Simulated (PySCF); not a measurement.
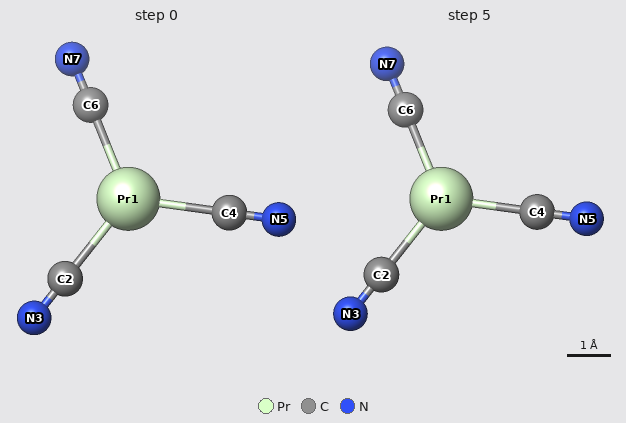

The structure of PrC3N3 (charge +1) before (left) and after (right) a relaxation, at one scale.

A ball-and-stick model, seen face on.

Theory: PySCF 2.14.0, RKS PBE0, Pr lcecp-2-SVP with ECP47, C def2-SVP, N def2-SVP; non-relativistic Hamiltonian with scalar-relativistic core potentials; density fitting. (symmetry kept (D3h))

Q: Summarise the run.

A: After 5 geometry steps the energy has fallen by 7.69 kcal/mol. Largest force component: 1.6 eV/Å at the start, 0.0038 eV/Å at the end. The largest moves after the best rigid fit, 0.12 Å, are those of C2, N3, C4, N5, C6 and N7. Largest moves by element: N 0.12 Å, C 0.12 Å. Pr stays in place. Among the contacts that change: Pr1–C2 2.389 → 2.265 Å.

Timing: the PySCF run behind this (7 atoms in its input) took 31 s (wall time) on 2 threads of Arm Neoverse V1. The host was shared, so the time is rough.
